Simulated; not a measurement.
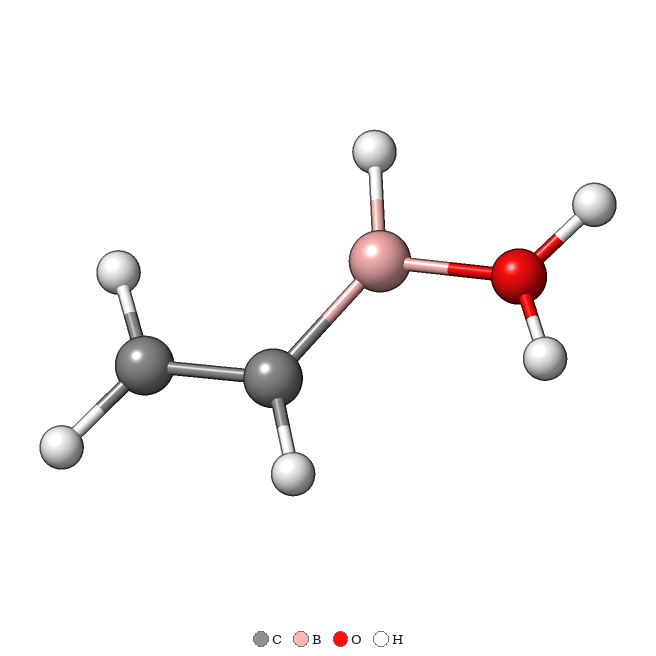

Rendered structure (ball-and-stick style). Every bond is drawn as one stick, whatever its order.

State: charge +1, singlet. The geometry was computed by an optimisation with PBE-D4/def2-SVP. No frequency run is at hand to confirm it as a minimum.

### Which formula does it have?

C2H6BO(+), 10 atoms: 2 carbon, 6 hydrogen, 1 boron and 1 oxygen.

### Give the symmetry (Schoenflies symbol).

Cs.

Timing: the calculation behind this (10 atoms in its input) took 17 s (wall time) on 2 threads of Arm Neoverse V2. The host was shared with other jobs. The program was a development build.
